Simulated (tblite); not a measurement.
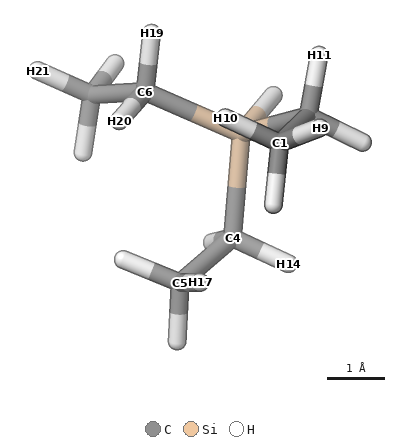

The starting structure (stick view, seen at a tilt; atoms are numbered from 1 in the order of the input). Bond lengths as drawn: C–C 1.53 Å, C–H 1.09 to 1.10 Å, C–Si 1.91 to 1.92 Å and H–Si 1.48 Å.

## Geometry relaxation of C6H16Si

C6H16Si, SMILES CC[SiH](CC)CC, computed with GFN2-xTB geometry optimisation, gas phase (tblite 0.8.0).

## Input
```
{"job": {"xc": "GFN2-xTB", "basis": "xTB", "kind": "relax"}, "charge": 0, "multiplicity": 1}
C      2.307500    -1.178300    -0.007400
C      1.740100    -0.389800    -1.193400
Si     0.029000     0.408200    -0.884800
C     -1.376000    -0.885700    -0.744400
C     -1.478800    -1.583900     0.614900
C      0.091000     1.507800     0.675100
C     -1.184600     2.318200     0.881400
H      1.673600    -2.044600     0.231700
H      3.306900    -1.548700    -0.244800
H      2.378800    -0.543500     0.888000
H      2.450500     0.405100    -1.463400
H      1.677300    -1.053800    -2.068000
H     -0.271900     1.254500    -2.058300
H     -1.251400    -1.645200    -1.526500
H     -2.330100    -0.386400    -0.954700
H     -1.637700    -0.856300     1.417800
H     -0.567500    -2.147500     0.841300
H     -2.316900    -2.282100     0.619500
H      0.936800     2.194200     0.605200
H      0.266000     0.895600     1.561700
H     -1.117800     2.929700     1.780400
H     -1.358400     2.976600     0.033600
H     -2.046800     1.662700     0.979900
```

The first line tells a small driver script what to run in tblite; the rest is the geometry in Å.

Run as:
```bash
OMP_NUM_THREADS=1 python <driver script> task.json out
```

## Log
```
step      E/eV     max force
  0    -618.07518    0.412
  1    -618.08345    0.198
  2    -618.08754    0.125
  3    -618.08820    0.062
  4    -618.08849    0.033
  5    -618.08861    0.024
  6    -618.08870    0.022
  7    -618.08875    0.017
  8    -618.08877    0.013
  9    -618.08878    0.009
 10    -618.08879    0.006
 11    -618.08880    0.006
 12    -618.08881    0.011
 13    -618.08882    0.014
 14    -618.08883    0.012
 15    -618.08885    0.012
 16    -618.08888    0.017
 17    -618.08890    0.018
 18    -618.08892    0.014
 19    -618.08894    0.010
 20    -618.08895    0.009
 21    -618.08896    0.010
 22    -618.08898    0.014
 23    -618.08900    0.014
 24    -618.08902    0.011
 25    -618.08903    0.008
 26    -618.08904    0.007
 27    -618.08904    0.007
 28    -618.08905    0.005
 29    -618.08905    0.004
```

## Trajectory as extended XYZ (Å, eV, eV/Å), 10 of the 12 frames kept, from step=0 to step=29
```
23
Properties=species:S:1:pos:R:3:forces:R:3 step=0 energy=-618.07518
C     2.3075   -1.1783   -0.0074   -0.1250   0.0060   0.1090
C     1.7401   -0.3898   -1.1934    0.1170  -0.0650  -0.0440
Si    0.0290    0.4082   -0.8848    0.0060  -0.0190  -0.0260
C    -1.3760   -0.8857   -0.7444   -0.0670  -0.0680  -0.0060
C    -1.4788   -1.5839    0.6149    0.0900   0.0470   0.0540
C     0.0910    1.5078    0.6751   -0.0020  -0.0040   0.0010
C    -1.1846    2.3182    0.8814   -0.0010   0.0020   0.0000
H     1.6736   -2.0446    0.2317    0.2150   0.3380  -0.0980
H     3.3069   -1.5487   -0.2448   -0.0910   0.0190   0.0680
H     2.3788   -0.5435    0.8880   -0.0300  -0.2310  -0.3380
H     2.4505    0.4051   -1.4634   -0.1500  -0.2230   0.0800
H     1.6773   -1.0538   -2.0680    0.0380   0.1640   0.2420
H    -0.2719    1.2545   -2.0583    0.0020   0.0050   0.0000
H    -1.2514   -1.6452   -1.5265   -0.0320   0.1240   0.1490
H    -2.3301   -0.3864   -0.9547    0.1480  -0.1060   0.0480
H    -1.6377   -0.8563    1.4178    0.0400  -0.1690  -0.1990
H    -0.5675   -2.1475    0.8413   -0.2120   0.1510  -0.0650
H    -2.3169   -2.2821    0.6195    0.0510   0.0300   0.0270
H     0.9368    2.1942    0.6052   -0.0050  -0.0020   0.0000
H     0.2660    0.8956    1.5617    0.0000   0.0010  -0.0030
H    -1.1178    2.9297    1.7804    0.0010  -0.0010  -0.0040
H    -1.3584    2.9766    0.0336   -0.0020  -0.0040   0.0040
H    -2.0468    1.6627    0.9799    0.0080   0.0060   0.0010
23
Properties=species:S:1:pos:R:3:forces:R:3 step=2 energy=-618.08754
C     2.3056   -1.1774   -0.0078    0.0430   0.0300  -0.1140
C     1.7420   -0.3919   -1.1919   -0.0810   0.0120   0.0830
Si    0.0294    0.4071   -0.8858    0.0040  -0.0110   0.0060
C    -1.3767   -0.8872   -0.7430    0.0600   0.0330   0.0390
C    -1.4778   -1.5830    0.6143   -0.0420  -0.0050  -0.0660
C     0.0909    1.5076    0.6750   -0.0010  -0.0090  -0.0130
C    -1.1845    2.3183    0.8814    0.0040  -0.0030  -0.0020
H     1.6797   -2.0342    0.2286   -0.0240   0.0200  -0.0200
H     3.3030   -1.5479   -0.2418    0.0080  -0.0130   0.0240
H     2.3776   -0.5503    0.8777   -0.0100   0.0120  -0.0210
H     2.4463    0.3978   -1.4606    0.0080  -0.0340   0.0310
H     1.6789   -1.0492   -2.0604    0.0160  -0.0130   0.0300
H    -0.2718    1.2547   -2.0584    0.0040  -0.0020   0.0000
H    -1.2525   -1.6418   -1.5217   -0.0040  -0.0090   0.0230
H    -2.3257   -0.3899   -0.9529    0.0050  -0.0210   0.0220
H    -1.6364   -0.8611    1.4117    0.0020   0.0100  -0.0170
H    -0.5736   -2.1428    0.8392    0.0090   0.0150  -0.0180
H    -2.3146   -2.2808    0.6207    0.0020  -0.0080   0.0150
H     0.9366    2.1940    0.6052   -0.0040  -0.0040  -0.0010
H     0.2660    0.8956    1.5616    0.0000  -0.0010  -0.0010
H    -1.1178    2.9297    1.7803    0.0020   0.0010  -0.0010
H    -1.3585    2.9765    0.0337   -0.0010  -0.0010  -0.0010
H    -2.0465    1.6629    0.9800    0.0010   0.0010   0.0020
23
Properties=species:S:1:pos:R:3:forces:R:3 step=5 energy=-618.08861
C     2.3068   -1.1764   -0.0115   -0.0010  -0.0100   0.0210
C     1.7387   -0.3913   -1.1892    0.0110  -0.0020  -0.0120
Si    0.0292    0.4073   -0.8853   -0.0080   0.0160   0.0050
C    -1.3744   -0.8859   -0.7418   -0.0100  -0.0070  -0.0060
C    -1.4791   -1.5831    0.6121    0.0060  -0.0030   0.0130
C     0.0908    1.5072    0.6745   -0.0020   0.0040   0.0060
C    -1.1843    2.3181    0.8812   -0.0010   0.0000   0.0000
H     1.6789   -2.0315    0.2265   -0.0150   0.0030  -0.0180
H     3.3041   -1.5489   -0.2408    0.0130  -0.0050  -0.0080
H     2.3770   -0.5502    0.8748    0.0020   0.0160  -0.0090
H     2.4459    0.3951   -1.4581    0.0020   0.0050   0.0160
H     1.6796   -1.0494   -2.0573   -0.0100  -0.0100   0.0090
H    -0.2714    1.2545   -2.0583    0.0040  -0.0030   0.0000
H    -1.2526   -1.6417   -1.5196    0.0100  -0.0050   0.0050
H    -2.3246   -0.3914   -0.9512   -0.0010   0.0030   0.0100
H    -1.6363   -0.8611    1.4097   -0.0060   0.0090  -0.0080
H    -0.5738   -2.1413    0.8375    0.0080   0.0030  -0.0130
H    -2.3148   -2.2815    0.6214   -0.0060  -0.0070  -0.0040
H     0.9363    2.1937    0.6050    0.0000  -0.0020  -0.0030
H     0.2660    0.8955    1.5614    0.0000  -0.0030  -0.0020
H    -1.1176    2.9297    1.7801    0.0040  -0.0010  -0.0030
H    -1.3586    2.9764    0.0337    0.0000  -0.0010  -0.0010
H    -2.0464    1.6630    0.9801    0.0000   0.0000   0.0020
23
Properties=species:S:1:pos:R:3:forces:R:3 step=10 energy=-618.08879
C     2.3071   -1.1768   -0.0111   -0.0030   0.0020  -0.0020
C     1.7391   -0.3915   -1.1889   -0.0040   0.0040  -0.0010
Si    0.0288    0.4078   -0.8849    0.0000  -0.0010   0.0000
C    -1.3747   -0.8863   -0.7417    0.0020   0.0030  -0.0030
C    -1.4790   -1.5835    0.6123    0.0010   0.0010  -0.0030
C     0.0906    1.5074    0.6750    0.0010  -0.0020  -0.0020
C    -1.1844    2.3183    0.8813    0.0010   0.0000   0.0000
H     1.6768   -2.0307    0.2242   -0.0030   0.0000   0.0020
H     3.3045   -1.5497   -0.2412   -0.0030  -0.0040   0.0000
H     2.3775   -0.5482    0.8734    0.0020  -0.0010   0.0020
H     2.4464    0.3954   -1.4557    0.0010   0.0000  -0.0010
H     1.6782   -1.0507   -2.0558   -0.0010   0.0020   0.0010
H    -0.2708    1.2542   -2.0586    0.0030  -0.0020   0.0010
H    -1.2512   -1.6425   -1.5187    0.0000   0.0000   0.0000
H    -2.3250   -0.3915   -0.9498   -0.0010  -0.0030  -0.0010
H    -1.6371   -0.8600    1.4084   -0.0010  -0.0010   0.0010
H    -0.5727   -2.1405    0.8358    0.0030   0.0020   0.0010
H    -2.3147   -2.2823    0.6211    0.0040  -0.0030   0.0000
H     0.9364    2.1936    0.6048   -0.0010   0.0000   0.0010
H     0.2659    0.8951    1.5613   -0.0010   0.0010   0.0000
H    -1.1171    2.9299    1.7799    0.0000   0.0030   0.0000
H    -1.3587    2.9762    0.0334   -0.0010  -0.0010   0.0000
H    -2.0465    1.6631    0.9805    0.0000   0.0010   0.0020
23
Properties=species:S:1:pos:R:3:forces:R:3 step=13 energy=-618.08882
C     2.3065   -1.1766   -0.0112    0.0010  -0.0040   0.0050
C     1.7389   -0.3910   -1.1889    0.0010  -0.0010  -0.0010
Si    0.0289    0.4075   -0.8849   -0.0060   0.0120   0.0030
C    -1.3747   -0.8861   -0.7420   -0.0010  -0.0030   0.0000
C    -1.4786   -1.5833    0.6120    0.0010  -0.0020   0.0030
C     0.0907    1.5072    0.6748   -0.0020   0.0030   0.0040
C    -1.1843    2.3183    0.8815    0.0000   0.0000   0.0000
H     1.6758   -2.0303    0.2241   -0.0040   0.0040   0.0040
H     3.3033   -1.5506   -0.2413    0.0020  -0.0040  -0.0030
H     2.3782   -0.5481    0.8733   -0.0010  -0.0020   0.0000
H     2.4466    0.3957   -1.4554   -0.0010  -0.0020  -0.0030
H     1.6776   -1.0506   -2.0554    0.0030   0.0030  -0.0020
H    -0.2700    1.2538   -2.0587    0.0010  -0.0010  -0.0010
H    -1.2506   -1.6426   -1.5187   -0.0010   0.0010  -0.0020
H    -2.3255   -0.3920   -0.9499    0.0030  -0.0020  -0.0030
H    -1.6377   -0.8601    1.4082    0.0010  -0.0010  -0.0010
H    -0.5720   -2.1398    0.8356    0.0030   0.0040   0.0010
H    -2.3135   -2.2830    0.6211    0.0010  -0.0030  -0.0020
H     0.9364    2.1935    0.6049    0.0000  -0.0020  -0.0010
H     0.2658    0.8951    1.5615    0.0000   0.0000  -0.0010
H    -1.1169    2.9306    1.7799    0.0020  -0.0010  -0.0040
H    -1.3589    2.9759    0.0334    0.0000  -0.0010   0.0000
H    -2.0464    1.6633    0.9812    0.0010   0.0010   0.0030
23
Properties=species:S:1:pos:R:3:forces:R:3 step=15 energy=-618.08885
C     2.3054   -1.1765   -0.0112    0.0050  -0.0060   0.0020
C     1.7385   -0.3903   -1.1888    0.0040  -0.0070   0.0060
Si    0.0285    0.4080   -0.8847   -0.0020   0.0040   0.0030
C    -1.3747   -0.8861   -0.7425   -0.0020  -0.0070   0.0060
C    -1.4778   -1.5831    0.6116   -0.0010  -0.0050   0.0040
C     0.0906    1.5071    0.6750   -0.0030   0.0060   0.0070
C    -1.1841    2.3185    0.8817   -0.0050   0.0030   0.0000
H     1.6735   -2.0292    0.2246   -0.0050   0.0060   0.0050
H     3.3014   -1.5526   -0.2418    0.0010  -0.0020  -0.0030
H     2.3792   -0.5481    0.8734   -0.0040  -0.0020  -0.0020
H     2.4468    0.3959   -1.4552   -0.0030  -0.0020  -0.0030
H     1.6768   -1.0502   -2.0552    0.0030   0.0040  -0.0040
H    -0.2686    1.2530   -2.0590   -0.0040   0.0080  -0.0080
H    -1.2499   -1.6427   -1.5189    0.0000   0.0010  -0.0030
H    -2.3261   -0.3932   -0.9504    0.0030   0.0010  -0.0040
H    -1.6385   -0.8603    1.4079    0.0020   0.0000  -0.0020
H    -0.5704   -2.1382    0.8357    0.0040   0.0050   0.0020
H    -2.3114   -2.2845    0.6208    0.0010  -0.0020  -0.0030
H     0.9363    2.1932    0.6052    0.0030   0.0000  -0.0020
H     0.2656    0.8952    1.5616    0.0000  -0.0040   0.0010
H    -1.1163    2.9317    1.7794    0.0040   0.0000  -0.0010
H    -1.3592    2.9753    0.0332    0.0000   0.0010  -0.0020
H    -2.0463    1.6639    0.9826   -0.0010  -0.0020   0.0020
23
Properties=species:S:1:pos:R:3:forces:R:3 step=18 energy=-618.08892
C     2.3038   -1.1769   -0.0108    0.0010  -0.0020  -0.0040
C     1.7378   -0.3895   -1.1881   -0.0010  -0.0040   0.0020
Si    0.0276    0.4093   -0.8842    0.0060  -0.0100  -0.0070
C    -1.3746   -0.8866   -0.7431    0.0030   0.0010   0.0000
C    -1.4762   -1.5834    0.6113   -0.0010  -0.0020  -0.0020
C     0.0900    1.5075    0.6760    0.0020  -0.0020  -0.0030
C    -1.1841    2.3193    0.8824   -0.0020   0.0030   0.0020
H     1.6680   -2.0262    0.2266   -0.0020  -0.0010   0.0040
H     3.2977   -1.5574   -0.2431    0.0010  -0.0020   0.0010
H     2.3809   -0.5484    0.8733    0.0000   0.0010  -0.0020
H     2.4467    0.3960   -1.4553   -0.0030  -0.0010   0.0040
H     1.6756   -1.0485   -2.0551    0.0010   0.0000  -0.0010
H    -0.2662    1.2526   -2.0608   -0.0090   0.0100  -0.0030
H    -1.2484   -1.6428   -1.5197    0.0030   0.0000   0.0000
H    -2.3268   -0.3958   -0.9520    0.0030   0.0030   0.0010
H    -1.6401   -0.8607    1.4070   -0.0010   0.0000  -0.0010
H    -0.5664   -2.1341    0.8361    0.0030   0.0010   0.0030
H    -2.3068   -2.2882    0.6198    0.0000  -0.0030   0.0000
H     0.9364    2.1927    0.6055    0.0020   0.0040   0.0010
H     0.2652    0.8949    1.5622   -0.0010  -0.0010   0.0020
H    -1.1147    2.9341    1.7784    0.0000   0.0050   0.0050
H    -1.3600    2.9741    0.0326   -0.0020   0.0020  -0.0020
H    -2.0462    1.6649    0.9859   -0.0020  -0.0010   0.0010
23
Properties=species:S:1:pos:R:3:forces:R:3 step=23 energy=-618.08900
C     2.3021   -1.1782   -0.0108   -0.0020  -0.0010   0.0030
C     1.7371   -0.3900   -1.1880    0.0020  -0.0010  -0.0010
Si    0.0276    0.4098   -0.8858   -0.0050   0.0100   0.0090
C    -1.3735   -0.8870   -0.7438    0.0000  -0.0030   0.0010
C    -1.4745   -1.5840    0.6106    0.0020   0.0010   0.0020
C     0.0898    1.5076    0.6757   -0.0040   0.0070   0.0030
C    -1.1841    2.3204    0.8832    0.0000  -0.0010  -0.0030
H     1.6631   -2.0243    0.2296    0.0040  -0.0020  -0.0010
H     3.2944   -1.5626   -0.2439   -0.0050  -0.0010   0.0010
H     2.3828   -0.5484    0.8722    0.0010   0.0010  -0.0020
H     2.4459    0.3959   -1.4535    0.0040  -0.0010   0.0000
H     1.6752   -1.0479   -2.0557    0.0030  -0.0030  -0.0020
H    -0.2672    1.2549   -2.0618   -0.0040  -0.0010   0.0070
H    -1.2460   -1.6432   -1.5203    0.0000  -0.0010  -0.0010
H    -2.3260   -0.3968   -0.9529    0.0020   0.0000   0.0000
H    -1.6424   -0.8613    1.4056   -0.0030  -0.0010  -0.0020
H    -0.5625   -2.1303    0.8375   -0.0030   0.0000   0.0000
H    -2.3023   -2.2924    0.6187    0.0060   0.0030  -0.0030
H     0.9364    2.1929    0.6063   -0.0020  -0.0020  -0.0020
H     0.2643    0.8949    1.5622    0.0000  -0.0010  -0.0070
H    -1.1132    2.9374    1.7782    0.0020  -0.0060  -0.0080
H    -1.3615    2.9734    0.0321   -0.0010   0.0000   0.0030
H    -2.0461    1.6661    0.9893    0.0030   0.0030   0.0020
23
Properties=species:S:1:pos:R:3:forces:R:3 step=26 energy=-618.08904
C     2.3007   -1.1789   -0.0107    0.0000   0.0010  -0.0020
C     1.7366   -0.3902   -1.1882    0.0000   0.0010   0.0030
Si    0.0271    0.4110   -0.8858    0.0030  -0.0060   0.0030
C    -1.3726   -0.8874   -0.7443    0.0010   0.0010   0.0010
C    -1.4732   -1.5841    0.6102    0.0000   0.0000   0.0000
C     0.0893    1.5081    0.6757    0.0010   0.0010   0.0000
C    -1.1840    2.3210    0.8834   -0.0040   0.0020  -0.0010
H     1.6604   -2.0234    0.2315    0.0000  -0.0010  -0.0010
H     3.2917   -1.5662   -0.2443   -0.0020   0.0000  -0.0020
H     2.3842   -0.5482    0.8713   -0.0010   0.0010   0.0010
H     2.4460    0.3957   -1.4524    0.0030  -0.0040  -0.0030
H     1.6753   -1.0480   -2.0563    0.0010   0.0020   0.0030
H    -0.2684    1.2562   -2.0612   -0.0030   0.0010   0.0040
H    -1.2445   -1.6435   -1.5207    0.0000   0.0010   0.0000
H    -2.3253   -0.3976   -0.9534   -0.0010  -0.0020  -0.0010
H    -1.6443   -0.8618    1.4046   -0.0020   0.0020   0.0010
H    -0.5602   -2.1280    0.8385    0.0020  -0.0010   0.0010
H    -2.2988   -2.2949    0.6177    0.0000   0.0000  -0.0040
H     0.9362    2.1929    0.6067    0.0030   0.0030  -0.0030
H     0.2636    0.8948    1.5615    0.0010  -0.0040   0.0000
H    -1.1121    2.9390    1.7773    0.0030   0.0000   0.0020
H    -1.3626    2.9730    0.0321   -0.0010   0.0040  -0.0040
H    -2.0458    1.6672    0.9917   -0.0030  -0.0030   0.0010
23
Properties=species:S:1:pos:R:3:forces:R:3 step=29 energy=-618.08905
C     2.3001   -1.1791   -0.0107    0.0010  -0.0010   0.0010
C     1.7365   -0.3902   -1.1881    0.0020   0.0010   0.0000
Si    0.0273    0.4110   -0.8856    0.0010   0.0000  -0.0030
C    -1.3722   -0.8875   -0.7444    0.0000   0.0010  -0.0010
C    -1.4727   -1.5841    0.6102   -0.0010  -0.0010   0.0000
C     0.0892    1.5085    0.6757    0.0010  -0.0020  -0.0020
C    -1.1843    2.3214    0.8833    0.0020  -0.0010   0.0010
H     1.6596   -2.0233    0.2319   -0.0020   0.0010  -0.0010
H     3.2906   -1.5675   -0.2446    0.0020   0.0000  -0.0020
H     2.3846   -0.5481    0.8709   -0.0010  -0.0010   0.0010
H     2.4465    0.3951   -1.4522    0.0020  -0.0010  -0.0020
H     1.6755   -1.0478   -2.0563   -0.0020   0.0010   0.0010
H    -0.2694    1.2569   -2.0602   -0.0010   0.0000   0.0040
H    -1.2439   -1.6436   -1.5208    0.0010   0.0000   0.0010
H    -2.3250   -0.3982   -0.9536   -0.0010  -0.0020   0.0000
H    -1.6453   -0.8617    1.4043    0.0000  -0.0010   0.0000
H    -0.5594   -2.1273    0.8390    0.0000   0.0020   0.0020
H    -2.2976   -2.2957    0.6168   -0.0020  -0.0010  -0.0010
H     0.9363    2.1932    0.6065   -0.0020   0.0000   0.0000
H     0.2634    0.8945    1.5611    0.0000   0.0030   0.0010
H    -1.1114    2.9395    1.7771   -0.0010   0.0010   0.0010
H    -1.3632    2.9734    0.0318   -0.0010  -0.0010   0.0010
H    -2.0460    1.6673    0.9926    0.0010   0.0020  -0.0020
```

## Results in brief

- outcome: converged
- total energy: −618.0891 eV
- hardware: 1 CPU thread, shared host
- peak memory: 0.18 GiB

The GFN2-xTB geometry optimisation behind this (23 atoms in its input) took 0.13 s on one thread of AMD EPYC 9B45. The machine was shared with other jobs.
